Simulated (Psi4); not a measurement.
# CH4N2S (thiourea): MP2/cc-pV(D+d)Z (density fitting, density fitting for correlation, sweep point 2)

What is the vertical ionisation energy of CH4N2S (thiourea) at MP2/cc-pV(D+d)Z (density fitting, density fitting for correlation, sweep point 2)? 

Program for the calculation: Psi4 1.11.

**1. The molecule**

CH4N2S: 8 atoms, total charge 0, spin state singlet. SMILES: `NC(N)=S`. The coordinates come from a PBE0-D4/def2-TZVP relaxation. This is one conformer, not always the lowest.

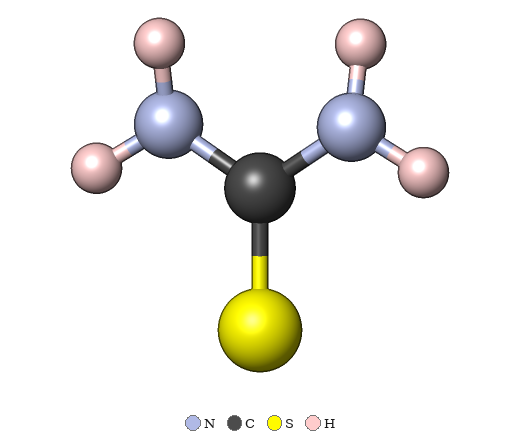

Viewed from a chosen angle; nitrogen light blue, carbon dark grey, sulfur yellow, hydrogen pink.

**2. A single-point energy at MP2/cc-pV(D+d)Z (density fitting, density fitting for correlation, sweep point 2)**

calc.in reads:

```
memory 1600 mb

molecule {
  N      0.139170     1.124690    -0.314810
  C     -0.211140    -0.183550    -0.349750
  N      0.125480    -0.894630     0.753200
  S     -0.991870    -0.862260    -1.643000
  H     -0.222080     1.691000    -1.061710
  H      0.309600     1.581210     0.566090
  H     -0.004930    -1.888350     0.685650
  H      0.855790    -0.568120     1.364330
  symmetry c1
}

set {
  basis           cc-pV(D+d)Z
  reference       rhf
  puream          true
  scf_type        df
  num_frozen_docc 8
}

e_tot = energy("mp2")
```

Run with:

```
psi4 -n 1 calc.in calc.out
```

calc.out:

```text
[...]
  Running in c1 symmetry.
[...]
  Nuclear repulsion =  158.226581151710548
[...]
  Multiplicity = 1
[...]
  Nalpha       = 20
  Nbeta        = 20
[...]
    Number of basis functions: 85
[...]
   @DF-RHF iter   1:  -546.54750368305963   -3.43304e-01   5.12759e-03 DIIS/ADIIS
[...]
   @DF-RHF iter  12:  -546.65740515921868   -4.66116e-12   4.61442e-09 DIIS
[...]
    Orbital Energies [Eh]
    ---------------------
    Doubly Occupied:
       1A    -91.874924     2A    -15.602721     3A    -15.602693
       4A    -11.375289     5A     -8.879728     6A     -6.562492
       7A     -6.558994     8A     -6.558150     9A     -1.307428
      10A     -1.193122    11A     -0.974296    12A     -0.820898
      13A     -0.741747    14A     -0.722975    15A     -0.650816
      16A     -0.576942    17A     -0.505458    18A     -0.436854
      19A     -0.319569    20A     -0.314021
[...]
  @DF-RHF Final Energy:  -546.65740515921868
   => Energetics <=
    Nuclear Repulsion Energy =            158.2265811517105476
    One-Electron Energy =               -1066.6097381206668615
    Two-Electron Energy =                 361.7257518097376305
    Total Energy =                       -546.6574051592186834
[...]
 Multipole Moments:
 ------------------------------------------------------------------------------------
     Multipole            Electronic (a.u.)      Nuclear  (a.u.)        Total (a.u.)
 ------------------------------------------------------------------------------------
 L = 1.  Multiply by 2.5417464519 to convert [e a0] to [Debye]
 Dipole X            :         -1.3121793            2.3207811            1.0086018
 Dipole Y            :         -1.1406962            2.0175071            0.8768109
 Dipole Z            :         -2.1735823            3.8442639            1.6706816
 Magnitude           :                                                    2.1394514
[...]
```

Wall time 3.3 s (1 thread of Intel Xeon at 2.70GHz, shared host); peak memory 0.28 GiB.

**3. The doublet cation, same level**

input.in reads:

```
memory 1600 mb

molecule {
  1 2
  N      0.139170     1.124690    -0.314810
  C     -0.211140    -0.183550    -0.349750
  N      0.125480    -0.894630     0.753200
  S     -0.991870    -0.862260    -1.643000
  H     -0.222080     1.691000    -1.061710
  H      0.309600     1.581210     0.566090
  H     -0.004930    -1.888350     0.685650
  H      0.855790    -0.568120     1.364330
  units angstrom
  symmetry c1
}

set basis cc-pV(D+d)Z
set reference uhf
set puream true
set scf_type df
set num_frozen_docc 8
set maxiter 100

energy("mp2")
```

Run with:

```
psi4 input.in input.out -n 1
```

input.out:

```text
[...]
  Running in c1 symmetry.
[...]
  Nuclear repulsion =  158.226581151710548
[...]
  Multiplicity = 2
[...]
  Nalpha       = 20
  Nbeta        = 19
[...]
    Number of basis functions: 85
[...]
   @DF-UHF iter   1:  -546.29075455572456   -8.65551e-02   4.89776e-03 ADIIS/DIIS
[...]
   @DF-UHF iter  19:  -546.39601666161229   -1.36424e-12   4.72639e-09 DIIS
[...]
   @S^2 Observed:                7.623455343E-01
[...]
    Orbital Energies [Eh]
    ---------------------
    Alpha Occupied:
       1A    -92.225493     2A    -15.824773     3A    -15.824741
       4A    -11.621551     5A     -9.230239     6A     -6.925451
       7A     -6.907648     8A     -6.904243     9A     -1.537670
      10A     -1.413663    11A     -1.287685    12A     -1.055222
      13A     -0.966394    14A     -0.959141    15A     -0.867133
      16A     -0.807084    17A     -0.797235    18A     -0.690670
      19A     -0.643970    20A     -0.621968
    Alpha Virtual:
      21A     -0.079933    22A     -0.018021    23A     -0.004338
      24A      0.029904    25A      0.070709    26A      0.075368
[...]
  @DF-UHF Final Energy:  -546.39601666161229
   => Energetics <=
    Nuclear Repulsion Energy =            158.2265811517105476
    One-Electron Energy =               -1055.9500513351003974
    Two-Electron Energy =                 351.3274535217775565
    Total Energy =                       -546.3960166616122933
  UHF NO Occupations:
  HONO-2 :   18  A 1.9995388
  HONO-1 :   19  A 1.9945345
[...]
 Multipole Moments:
 ------------------------------------------------------------------------------------
     Multipole            Electronic (a.u.)      Nuclear  (a.u.)        Total (a.u.)
 ------------------------------------------------------------------------------------
 L = 1.  Multiply by 2.5417464519 to convert [e a0] to [Debye]
 Dipole X            :         -1.8191459            2.3207811            0.5016353
 Dipole Y            :         -1.5814119            2.0175071            0.4360951
 Dipole Z            :         -3.0133587            3.8442639            0.8309051
 Magnitude           :                                                    1.0640584
[...]
```

It took 3.9 s on 1 thread of Intel Xeon at 2.70GHz, shared host; peak memory 0.28 GiB.

**4. What came out**

Level: MP2/cc-pV(D+d)Z (density fitting, density fitting for correlation, sweep point 2), 8 core orbitals frozen.

| quantity | value |
| --- | --- |
| singlet CH4N2S: total energy | -547.25319 Eh |
| singlet CH4N2S: HOMO energy (Hartree–Fock orbitals) | -8.54 eV |
| singlet CH4N2S: LUMO energy (Hartree–Fock orbitals) | 4.21 eV |
| singlet CH4N2S: HOMO–LUMO gap (Hartree–Fock orbitals) | 12.76 eV |
| singlet CH4N2S: correlation energy (8 core orbitals frozen) | -595.8 mEh |
| doublet cation: total energy | -546.95986 Eh |
| doublet cation: HOMO energy (Hartree–Fock orbitals) (highest over α and β) | -16.30 eV |
| doublet cation: LUMO energy (Hartree–Fock orbitals) (lowest over α and β) | -5.82 eV |
| doublet cation: correlation energy (8 core orbitals frozen) | -563.8 mEh |
| doublet cation: ⟨S²⟩ of the reference determinant | 0.762 |
| vertical ionisation energy (to the doublet cation) | 7.982 eV |

In words: Removing an electron at fixed nuclei costs 7.98 eV (770 kJ/mol).
